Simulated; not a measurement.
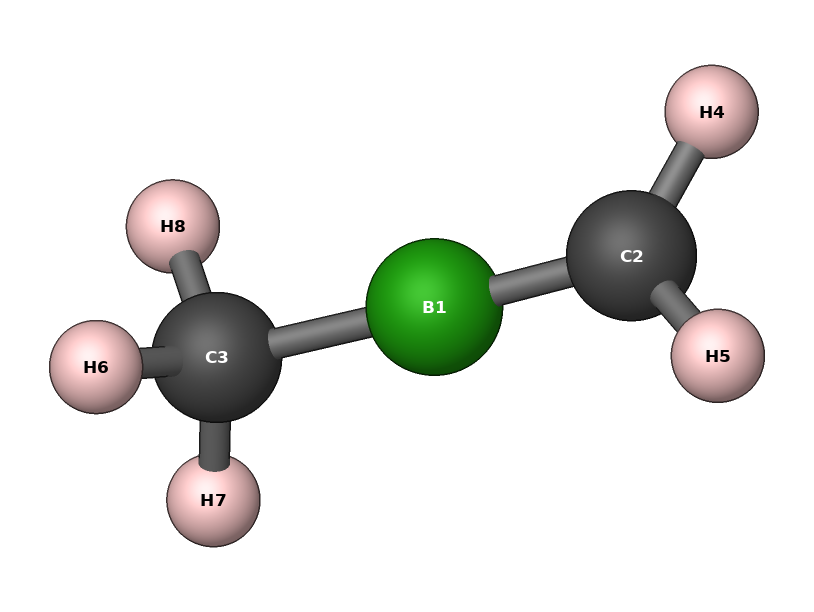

The questions are on Mulliken charges. The geometry was computed by an optimisation with PBE0-D4/def2-TZVP. Level of theory: RKS PBE0-D4/def2-TZVP.

List the Mulliken charges.

```tsv
atom	value (e)
B1	−0.08
C2	−0.31
C3	−0.39
H4	0.15
H5	0.15
H6	0.16
H7	0.16
H8	0.16
```

Mulliken values depend strongly on the basis set and can even reverse the polarity of a bond.

Timing: the PBE0-D4/def2-TZVP relaxation behind this (8 atoms in its input) took 11 s of wall time on 4 threads of Arm Neoverse V1. The host was shared, and the program was a development build.
